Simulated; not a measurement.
**Ag(100) / 5 layers MgO / Fe(100) under bias**

Aim: the current through Ag(100) / 5 layers MgO / Fe(100) against voltage, with the density solved under bias.

Method: plane-wave DFT, PBE+D3(BJ), PAW files, collinear spin; relaxation of a short slab with its lowest layers held; PAW set soft_1, in the first sound run; inputs show where later runs differ.

## 1. Set-up

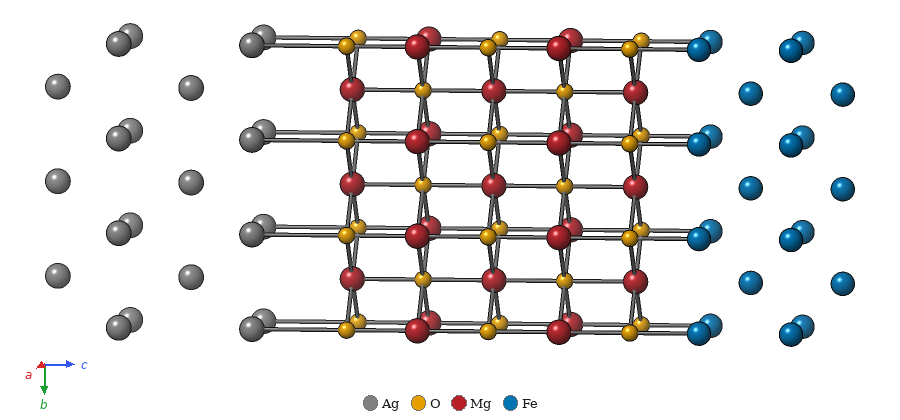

The starting structure, seen from the side, with the c axis across the page (silver grey, oxygen orange, magnesium red, iron blue). 1×3×1 cells are drawn. Some periodic images of atoms are drawn too.

The cell holds 18 atoms: 4 Ag, 5 O, 5 Mg and 4 Fe. Its edges and angles: a = 2.889 Å, b = 2.889 Å, c = 39.066 Å, α = 90.0°, β = 90.0°, γ = 90.0°. It derives from MgO and Ag and Fe. Vacuum lies along c.

## 2. Relaxation of a short slab

The distances at the junction aren't known in advance. A short slab of four layers a side finds them cheaply; its lowest layers are held. D3(BJ) dispersion is added in case the barrier binds weakly; it also acts between the metal's atoms, where it tends to overbind.

input.yaml

```yaml
crystal:
  lattice:
    - [2.8893797293, 0.0, 0.0]
    - [0.0, 2.8893797293, 0.0]
    - [0.0, 0.0, 39.0658007515]
  atoms:
    - { symbol: Ag, position: [0.5, 0.5, 0.153587022] }
    - { symbol: Ag, position: [0.0, 0.0, 0.2058859628] }
    - { symbol: Ag, position: [0.5, 0.5, 0.2581849036] }
    - { symbol: Ag, position: [0.0, 0.0, 0.3104838444] }
    - { symbol: O, position: [0.0, 0.0, 0.3847175717] }
    - { symbol: Mg, position: [0.5, 0.5, 0.3847175717] }
    - { symbol: O, position: [0.5, 0.5, 0.4402862899] }
    - { symbol: Mg, position: [0.0, 0.0, 0.4402862899] }
    - { symbol: O, position: [0.0, 0.0, 0.4958550081] }
    - { symbol: Mg, position: [0.5, 0.5, 0.4958550081] }
    - { symbol: O, position: [0.5, 0.5, 0.5514237263] }
    - { symbol: Mg, position: [0.0, 0.0, 0.5514237263] }
    - { symbol: O, position: [0.0, 0.0, 0.6069924445] }
    - { symbol: Mg, position: [0.5, 0.5, 0.6069924445] }
    - { symbol: Fe, position: [0.0, 0.0, 0.6612913676], spin: 3.0 }
    - { symbol: Fe, position: [0.5, 0.5, 0.6974007341], spin: 3.0 }
    - { symbol: Fe, position: [0.0, 0.0, 0.7335101005], spin: 3.0 }
    - { symbol: Fe, position: [0.5, 0.5, 0.769619467], spin: 3.0 }
magnetization:
  spin_polarized: true
kpoints:
  mp_grid: { grid: [9, 9, 1] }
hamiltonian:
  xc: pbe
  dispersion: d3bj
  pseudopotentials: { kind: paw, paw: { folder: soft_1 } }
scf:
  occupations: { method: fermi_dirac, width: 0.1 }
relax:
  f_tol: 0.03
  max_steps: 80
  constraints: [{ sites: [0, 1] }]
output:
  write_potential: true
  write_density: true
  volumetric_format: npy
```

On the command line:

```sh
$ dft run input.yaml --threads 4 --pin off --max-ram 15360MiB --backend cpu --events-out ev --progress --plain --runs-dir out
```

Numbers of over 12 decimals in the logs are rounded to 6 here.

What it wrote:

```text
Engine: dft, aarch64-unknown-linux-gnu
Pseudopotentials: kind: paw
Pseudopotential: Ag, paw, valence charge 19, recommended cutoff 420 eV (normal), soft_1/Ag.paw
Pseudopotential: O, paw, valence charge 6, recommended cutoff 420 eV (normal), soft_1/O.paw
Pseudopotential: Mg, paw, valence charge 10, recommended cutoff 420 eV (normal), soft_1/Mg.paw
Pseudopotential: Fe, paw, valence charge 16, recommended cutoff 420 eV (normal), soft_1/Fe.paw
Functional definition: PBE
  parameter kappa = 0.804
  parameter beta = 0.066725
  exchange = pbe_x(kappa = kappa, mu = beta*pi^2/3)
  correlation = pbe_c(beta = beta)
Crystal: 18 atoms, lattice volume = 326.141 Å³
Basis set: ecut = 420 eV, 6327 PW (Γ), exchange–correlation on 40×40×540 points (8 copies of the dense FFT grid, shifted against one another)
Bands: 140, of which v1, the nominal top of the filled ones, is band 110 counted from 1 (109 counted from 0)
Symmetry: 8 space group operations
Space group: P4mm (ITA 99), of the structure as read, at distance tolerance 6.9e-5 Å
Magnetic group: BNS 99.163 (UNI 823), of the structure as read, at distance tolerance 6.9e-5 Å
k-points: 15 of 81
Non-local potential: Ag, projectors of the file, l = 0: 3, l = 1: 2, l = 2: 2, l = 3: 1
Non-local potential: O, projectors of the file, l = 0: 2, l = 1: 2, l = 2: 1
Non-local potential: Mg, projectors of the file, l = 0: 3, l = 1: 2, l = 2: 1
Non-local potential: Fe, projectors of the file, l = 0: 3, l = 1: 2, l = 2: 3, l = 3: 1
PAW form: soft (Blöchl's): semilocal exchange-correlation on the pseudo side does not see the compensation charge
PAW one-centre angular grid: Ag, 590 points (default); XC on 64 Gauss nodes
PAW one-centre angular grid: O, 110 points (default); XC on 64 Gauss nodes
PAW one-centre angular grid: Mg, 110 points (default); XC on 64 Gauss nodes
PAW one-centre angular grid: Fe, 590 points (default); XC on 64 Gauss nodes
Initial density: superposition of atomic densities (neutral atoms: chi_scale 0, normalization atom)
Starting moments: Σ|m| = 12 μB on 4 of 18 sites
Initial wavefunctions: pseudopotential atomic-orbital guess
Functional: x = pbe(κ = 0.804, μ = 0.219515), c = pbe(β = 0.066725)
SCF iter   1: F=—  HF=-60765.874496 eV  |F-HF|=—  |Δ(HF+E_count)|=         —  Δρ=5.39e-2 (↑5.18e-2 ↓5.39e-2)  dr2=2.97e2  dr2_m=3.11e-1  M=10.906 μB ∫|m|=11.072 μB  β_m=0.30  ethr=3.10e-3  ⟨swp⟩=8.6  Hψ=18530  notcnv=0  defer=157
Mixer restart at iter 1: flushing history
preconditioner: auto → LDOS  [metal: Δε(μ)=0.001 eV  Ē_g=10.699 eV  σ=0.100 eV  W_gap=0.00  n_scr=98 (ndim 8)  ℏωp=22.1 eV  f_vac=0.311  D(μ)=6.97/eV (n_scr^D=24)]
spin=Collinear: LDOS preconditioning applied to the charge; magnetization (m = ρ↑ − ρ↓) channel mixes plain (no charge-response kernel on spin).
SCF iter   2: F=—  HF=-60756.250277 eV  |F-HF|=—  |Δ(HF+E_count)|=    9.62e0  Δρ=2.04e-2 (↑2.01e-2 ↓2.04e-2)  dr2=6.89e1  dr2_m=1.91e-1  M=11.054 μB ∫|m|=11.298 μB  β_m=0.37  ethr=3.10e-3  ⟨swp⟩=2.9  Hψ=7183  notcnv=0  defer=453
SCF iter   3: F=—  HF=-60756.609945 eV  |F-HF|=—  |Δ(HF+E_count)|=   3.60e-1  Δρ=8.91e-3 (↑7.49e-3 ↓8.91e-3)  dr2=4.25e0  dr2_m=5.32e-2  M=10.980 μB ∫|m|=11.343 μB  β_m=0.41  ethr=3.10e-3  ⟨swp⟩=2.6  Hψ=6873  notcnv=0  defer=439
SCF iter   4: F=—  HF=-60757.112652 eV  |F-HF|=—  |Δ(HF+E_count)|=   5.03e-1  Δρ=3.44e-3 (↑3.41e-3 ↓3.44e-3)  dr2=2.36e-1  dr2_m=1.41e-2  M=10.919 μB ∫|m|=11.361 μB  β_m=0.49  ethr=1.93e-3  ⟨swp⟩=2.2  Hψ=5141  notcnv=0  defer=477
SCF iter   5: F=—  HF=-60757.268172 eV  |F-HF|=—  |Δ(HF+E_count)|=         —  Δρ=3.07e-3 (↑3.07e-3 ↓2.83e-3)  dr2=9.77e-2  dr2_m=1.79e-2  M=10.793 μB ∫|m|=11.279 μB  β_m=0.49  ethr=1.07e-4  ⟨swp⟩=2.1  Hψ=6165  notcnv=0  defer=479
SCF iter   6: F=—  HF=-60757.291457 eV  |F-HF|=—  |Δ(HF+E_count)|=   2.33e-2  Δρ=1.34e-3 (↑1.20e-3 ↓1.34e-3)  dr2=2.64e-2  dr2_m=4.10e-3  M=10.758 μB ∫|m|=11.269 μB  β_m=0.64  ethr=4.44e-5  ⟨swp⟩=1.7  Hψ=5238  notcnv=0  defer=473
SCF iter   7: F=—  HF=-60757.298708 eV  |F-HF|=—  |Δ(HF+E_count)|=   7.25e-3  Δρ=8.46e-4 (↑8.46e-4 ↓4.72e-4)  dr2=3.69e-3  dr2_m=8.05e-4  M=10.717 μB ∫|m|=11.245 μB  β_m=0.60  ethr=1.20e-5  ⟨swp⟩=2.0  Hψ=5601  notcnv=0  defer=473
SCF iter   8: F=—  HF=-60757.297512 eV  |F-HF|=—  |Δ(HF+E_count)|=   1.20e-3  Δρ=3.35e-4 (↑2.35e-4 ↓3.35e-4)  dr2=1.29e-3  dr2_m=4.91e-5  M=10.721 μB ∫|m|=11.251 μB  β_m=0.57  ethr=1.68e-6  ⟨swp⟩=2.3  Hψ=6376  notcnv=0  defer=475
SCF iter   9: F=—  HF=-60757.297403 eV  |F-HF|=—  |Δ(HF+E_count)|=   1.10e-4  Δρ=7.74e-5 (↑7.22e-5 ↓7.74e-5)  dr2=4.76e-5  dr2_m=9.73e-6  M=10.721 μB ∫|m|=11.250 μB  β_m=0.67  ethr=5.88e-7  ⟨swp⟩=2.0  Hψ=5681  notcnv=0  defer=474
SCF iter  10: F=—  HF=-60757.297419 eV  |F-HF|=—  |Δ(HF+E_count)|=   1.65e-5  Δρ=4.87e-5 (↑4.32e-5 ↓4.87e-5)  dr2=2.32e-5  dr2_m=8.99e-7  M=10.722 μB ∫|m|=11.251 μB  β_m=0.58  ethr=2.16e-8  ⟨swp⟩=3.0  Hψ=7861  notcnv=0  defer=474
SCF iter  11: F=-60757.297413 eV  HF=-60757.297417 eV  |F-HF|=3.47e-6  |Δ(HF+E_count)|=   2.52e-6  Δρ=2.68e-5 (↑1.60e-5 ↓2.68e-5)  dr2=4.71e-6  dr2_m=4.18e-7  M=10.722 μB ∫|m|=11.250 μB  ethr=1.02e-8  ⟨swp⟩=10.0  Hψ=33866  notcnv=0
WARN: dispersion: an atom stands within reach of a switch of its C6 between two reference coordination numbers of its element: through that C6 alone, e_disp changes by 0.025 eV or more while the distances to its neighbours run over a stretch of 0.05 Å that contains this geometry (sites counted from 0 in the run's list of atoms or, in a supercell that it derives, in that cell's: here a list of 18) — site 17 (Fe): coordination number 5.358 (about 4.87 to 5.84 with every neighbour 0.05 Å farther or nearer), switch near 5.393 between the references 1.648 (weight 0.89) and 9.138 (weight 0.11), e_disp changing by some 0.15 eV. [rest of the remark cut]
SCF 1 converged in 11 iterations: F = -60757.297413 eV  dr2 = 4.71e-6
  greatest PAW one-centre occupation: 1.001 electrons in one spin orbital (limit 2), on the Fe atom at site 14 (counted from 0), in its partial waves of l = 1
relax step   1: F+E_penalty+E_count = -60757.29741329 eV  Δ(F+E_penalty+E_count) = +0.000e0 eV  max|allowed force component| = 2.659e0 eV/Å  Δτ_max = 0.0000 Å  (11 SCF iters, dr2 threshold 2.25e-5 eV, accepted)
Initial density: handed on by an earlier stage of this run
Starting moments: Σ|m| = 12 μB on 4 of 18 sites; this step starts from the density that it was given
Initial wavefunctions: those handed on with the density
iter 1 solved again at ethr=6.87e-4 eV; its pass at ethr=3.10e-3 eV (dr2=1.51e0 eV) is discarded
[...]
SCF iter   3: F=—  HF=-60757.456593 eV  |F-HF|=—  |Δ(HF+E_count)|=   4.86e-5  Δρ=1.10e-4 (↑9.14e-5 ↓1.10e-4)  dr2=5.59e-5  dr2_m=1.86e-5  M=10.613 μB ∫|m|=11.133 μB  β_m=0.55  ethr=7.49e-8  ⟨swp⟩=3.0  Hψ=7724  notcnv=0  defer=464
SCF iter   4: F=—  HF=-60757.456611 eV  |F-HF|=—  |Δ(HF+E_count)|=   1.78e-5  Δρ=4.48e-5 (↑3.71e-5 ↓4.48e-5)  dr2=1.22e-5  dr2_m=2.44e-6  M=10.614 μB ∫|m|=11.134 μB  β_m=0.57  ethr=2.54e-8  ⟨swp⟩=2.2  Hψ=6700  notcnv=0  defer=464
SCF iter   5: F=—  HF=-60757.456616 eV  |F-HF|=—  |Δ(HF+E_count)|=   4.79e-6  Δρ=2.15e-5 (↑2.15e-5 ↓1.81e-5)  dr2=6.72e-6  dr2_m=4.96e-7  M=10.613 μB ∫|m|=11.133 μB  β_m=0.50  ethr=5.54e-9  ⟨swp⟩=2.7  Hψ=7461  notcnv=0  defer=464
SCF iter   6: F=—  HF=-60757.456616 eV  |F-HF|=—  |Δ(HF+E_count)|=   2.92e-7  Δρ=1.06e-5 (↑1.06e-5 ↓7.27e-6)  dr2=5.97e-7  dr2_m=2.15e-7  M=10.614 μB ∫|m|=11.134 μB  β_m=0.66  ethr=3.05e-9  ⟨swp⟩=2.0  Hψ=5820  notcnv=0  defer=464
SCF iter   7: F=—  HF=-60757.456616 eV  |F-HF|=—  |Δ(HF+E_count)|=   2.51e-7  Δρ=4.83e-6 (↑4.83e-6 ↓4.79e-6)  dr2=2.74e-7  dr2_m=2.66e-8  M=10.614 μB ∫|m|=11.134 μB  β_m=0.62  ethr=2.71e-10  ⟨swp⟩=2.4  Hψ=6017  notcnv=0  defer=464
SCF iter   8: F=—  HF=-60757.456616 eV  |F-HF|=—  |Δ(HF+E_count)|=   1.96e-8  Δρ=1.79e-6 (↑1.79e-6 ↓1.14e-6)  dr2=2.04e-8  dr2_m=2.15e-9  M=10.614 μB ∫|m|=11.134 μB  β_m=0.57  ethr=1.24e-10  ⟨swp⟩=2.2  Hψ=5938  notcnv=0  defer=464
SCF iter   9: F=-60757.456616 eV  HF=-60757.456616 eV  |F-HF|=1.30e-8  |Δ(HF+E_count)|=   4.76e-9  Δρ=1.33e-6 (↑6.73e-7 ↓1.33e-6)  dr2=1.36e-8  dr2_m=1.28e-9  M=10.614 μB ∫|m|=11.134 μB  ethr=9.27e-12  ⟨swp⟩=6.7  Hψ=26964  notcnv=0
WARN: dispersion: an atom stands within reach of a switch of its C6 between two reference coordination numbers of its element: through that C6 alone, e_disp changes by 0.025 eV or more while the distances to its neighbours run over a stretch of 0.05 Å that contains this geometry (sites counted from 0 in the run's list of atoms or, in a supercell that it derives, in that cell's: here a list of 18) — site 17 (Fe): coordination number 5.326 (about 4.85 to 5.80 with every neighbour 0.05 Å farther or nearer), switch near 5.393 between the references 1.648 (weight 0.98) and 9.138 (weight 0.02), e_disp changing by some 0.15 eV. [rest of the remark cut]
SCF 13 converged in 9 iterations: F = -60757.456616 eV  dr2 = 1.36e-8
relax step  13: F+E_penalty+E_count = -60757.45661630 eV  Δ(F+E_penalty+E_count) = -2.552e-4 eV  max|allowed force component| = 2.159e-2 eV/Å  Δτ_max = 0.0096 Å  (9 SCF iters, accepted)
NSCF: frozen V_eff on 15 k-points
the band table was solved once a step of the walk had ended and its energy, with any forces and stress, was formed, with the checks that follow a solve (20995 applications of the Hamiltonian). They found nothing against the state; the energy, forces and stress were not computed again (output.eigenvalues in the input reference)
WARN: The output density's exchange-correlation potential varies sharply where the density is thin. Do not read a vacuum level from v_tot or v_xc, or from such a field of the output density. On a cell that repeats whose density bears no net charge and no dipole along the vacuum's axis use v_es (v_loc + v_h of the components); under efield.dipole_correction with no amplitude use v_es + v_field, which holds any externa [...]
SCF converged after 9 iterations
Magnetization: 10.6137 μB (115.3069 up, 104.6931 down)
Absolute magnetization: 11.1338 μB (∫|ρ↑−ρ↓|, with the PAW one-centre terms)
Spin contamination: 0.2762 ħ² per cell (⟨S²⟩ above its minimum at these occupations)
Per-site moments (μB) at R_I (Å): [(7.438218834128205e-7, 1.191869), (6.302564885224903e-7, 1.191869), (1.9915056699820356e-6, 1.187162), (2.958445709596343e-7, 1.087551), (-3.946381238974097e-6, 0.843640), (6.957219188028633e-7, 0.843640), (-1.8487578636706374e-5, 0.843006), (8.244675932941584e-7, 0.843006), (-6.669422370870473e-5, 0.843048), (7.159474646689877e-6, 0.843048), (0.000848345, 0.843164), (0.000560412, 0.843164), (0.031951, 0.842807), (-0.00427982, 0.842807), (2.539736, 0.854604), (2.464885, 0.995720), (2.466032, 1.021512), (2.959327, 1.021512)]
Free energy (F): -60757.456616 eV
Harris-Foulkes:  -60757.456616 eV  (|F-HF|=1.30e-8)
Internal energy: -60757.241040 eV  (E = F + TS)
E sigma→0 (E₀):  -60757.348828 eV
Entropy (-TS):   -0.215576 eV (-11.976 meV/atom)
Fermi energy:    7.933489 eV
--- Per-component energies (eV) ---
  E_band       = -4885.362375
  E_kinetic    = 4407.408198
  E_local      = -371067.599894  (includes V_loc(G=0)·N_el)
  E_nonlocal   = 2530.571791
  E_hartree    = 182498.432194
  E_xc         = -1577.243861
  E_vxc        = -2011.956135  (∫ρ·V_xc dr)
  E_paw        = -23672.898328  (= ΣΔE_a)
  E_vpaw       = -3740.649253  (= ΣTr[D̂ρ^β])
  E_aug_tail   = 0.001116  (compensation charges beyond the density's cutoff)
  E_ewald      = 146130.211413
  E_disp       = -6.123670  (pairwise vdW)
  E_smearing   = -0.215576  (= −TS)
  E_closure    = -0.000000  (closes the sum)
  Σ components = -60757.456616   (vs F -60757.456616, Δ=0.00e0)
--- Forces (eV/Å), atoms counted from 1 ---
  atom   1  Ag    -0.00000000     0.00000000     0.00304402
  atom   2  Ag     0.00000000     0.00000000    -0.00488886
  atom   3  Ag     0.00000000     0.00000000    -0.00064534
  atom   4  Ag    -0.00000000     0.00000000    -0.00009958
  atom   5  O     -0.00000000     0.00000000    -0.00044993
  atom   6  Mg     0.00000000     0.00000000     0.00660206
  atom   7  O     -0.00000000     0.00000000    -0.01870612
  atom   8  Mg    -0.00000000     0.00000000     0.00714933
  atom   9  O      0.00000000     0.00000000    -0.00540637
  atom  10  Mg     0.00000000     0.00000000     0.01150845
  atom  11  O     -0.00000000     0.00000000    -0.00035027
  atom  12  Mg     0.00000000     0.00000000     0.00404373
  atom  13  O      0.00000000     0.00000000    -0.00779150
  atom  14  Mg    -0.00000000     0.00000000     0.00873592
  atom  15  Fe    -0.00000000     0.00000000     0.02158678
  atom  16  Fe    -0.00000000     0.00000000     0.00145626
  atom  17  Fe     0.00000000     0.00000000    -0.00732694
  atom  18  Fe     0.00000000     0.00000000    -0.01849402
  max |Σ_I F_I| component: 3.24e-5 eV/Å
--- Band table (eV; the first three rows and the last of 30) ---
  k-point 0 ↑: bands = [... 106 lower, 5.6651, 5.9762, 5.9772, 6.1490, 6.1490, 6.4449, 6.9610, 6.9766, ... 26 higher]
  k-point 1 ↑: bands = [... 106 lower, 5.7529, 6.0415, 6.0617, 6.2663, 6.4565, 6.4997, 6.7805, 6.9074, ... 26 higher]
  k-point 2 ↑: bands = [... 106 lower, 5.6376, 6.2960, 6.3977, 6.5424, 6.6387, 6.6877, 6.7270, 6.7461, ... 26 higher]
  k-point 14 ↓: bands = [... 106 lower, 9.3457, 9.4274, 9.7170, 9.7355, 9.8125, 9.8778, 9.9231, 9.9488, ... 26 higher]
--- Relaxed structure (13 steps of the walk, 11 accepted, 0 SCFs on fresh bases) ---
  F+E_penalty+E_count = -60757.45661630 eV   max|allowed force component| = 2.159e-2 eV/Å
  atoms:
    - { symbol: Ag, position: [0.5, 0.5, 0.153587022] }
    - { symbol: Ag, position: [0.0, 0.0, 0.2058859628] }
    - { symbol: Ag, position: [0.5, 0.5, 0.258540] }
    - { symbol: Ag, position: [0, 0.0, 0.310425] }
    - { symbol: O, position: [0, 0.0, 0.377914] }
    - { symbol: Mg, position: [0.5, 0.5, 0.375548] }
    - { symbol: O, position: [0.5, 0.5, 0.432853] }
    - { symbol: Mg, position: [0, 0.0, 0.431640] }
    - { symbol: O, position: [0, 0.0, 0.487917] }
    - { symbol: Mg, position: [0.5, 0.5, 0.486596] }
    - { symbol: O, position: [0.5, 0.5, 0.543113] }
    - { symbol: Mg, position: [0, 0.0, 0.541533] }
    - { symbol: O, position: [0, 0.0, 0.597248] }
    - { symbol: Mg, position: [0.5, 0.5, 0.597674] }
    - { symbol: Fe, position: [0, 0.0, 0.650280] }
    - { symbol: Fe, position: [0.5, 0.5, 0.683186] }
    - { symbol: Fe, position: [0, 0.0, 0.720604] }
    - { symbol: Fe, position: [0.5, 0.5, 0.756425] }
```

Wall time 11 min (4 threads of Arm Neoverse V1, shared host); peak memory 1.8 GiB.

Relaxation path:

```csv
step,energy less that of the first step (eV),largest force component (eV/Å)
1,0.0000,2.6586
2,0.1515,1.2834
3,0.0138,0.9997
4,-0.0221,0.7865
5,-0.0649,0.7646
6,-0.1197,0.6679
7,-0.1488,0.5320
8,-0.1528,0.4679
9,-0.1571,0.2487
10,-0.1582,0.3407
11,-0.1589,0.0301
12,-0.1589,0.0306
13,-0.1592,0.0216
```

Relaxation steps 2, 3 were tried and not accepted.

The run keeps the 8 symmetry operations that it works with, so distortions that break them were not tested.

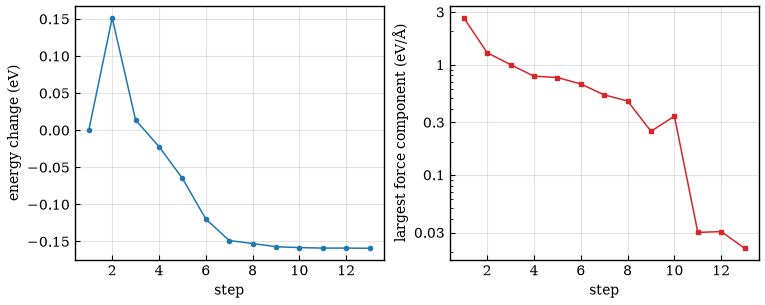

Energy and largest force along the relaxation.

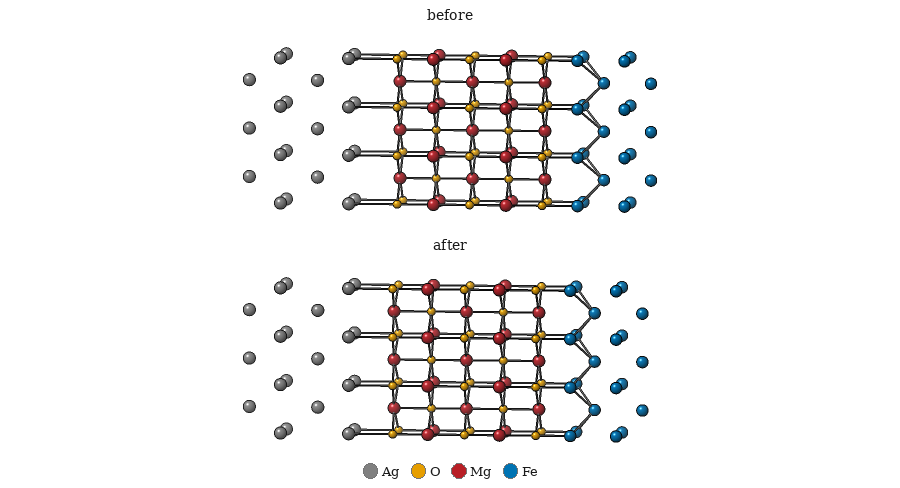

The structure before and after the relaxation, drawn at the same scale.

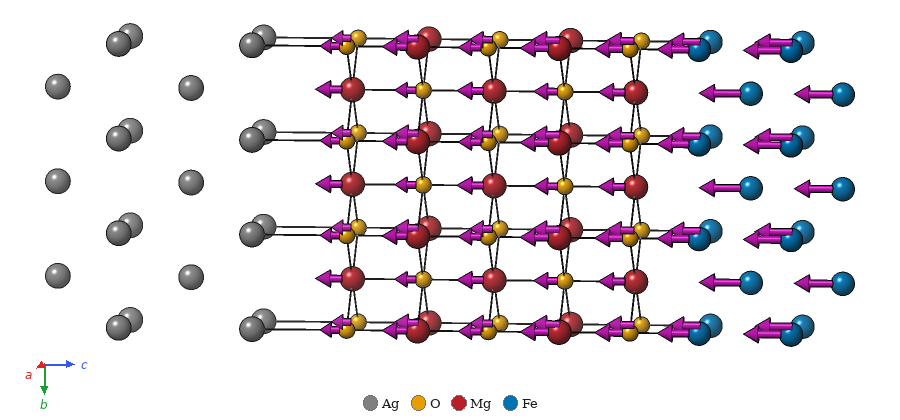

Displacements in the relaxation, exaggerated; the longest in the cell stands for 0.56 Å. 1×3×1 cells are drawn. Some periodic images of atoms are drawn too.

The atoms that moved most (Å):

```csv
atom,dx,dy,dz,length
Fe16,0.000,0.000,-0.555,0.555
Fe18,0.000,0.000,-0.515,0.515
Fe17,0.000,0.000,-0.504,0.504
Fe15,0.000,0.000,-0.430,0.430
Mg12,0.000,0.000,-0.386,0.386
O13,0.000,0.000,-0.381,0.381
Mg14,0.000,0.000,-0.364,0.364
Mg10,0.000,0.000,-0.362,0.362
```

This step gave:

| Item | Value |
| --- | --- |
| free energy | -60757.4566 eV |
| energy at zero smearing | -60757.3488 eV |
| Fermi energy | 7.933 eV |
| magnetization | 10.61 μB |
| absolute magnetization | 11.13 μB |

The largest force component on a free atom ends at 0.022 eV/Å, under the tolerance of 0.03, after 13 steps.

(Continued in part 2 of 3.)

[Logs are printed without paths, hosts, clocks, repeated set-up lines and the standing remarks that a program may print on its own settings, such as how far it seeks lower states.]

[Hosts, paths, dates, database ids (printed as entryN), source tags and the programs' standing remarks are cut or masked in the printed files.]
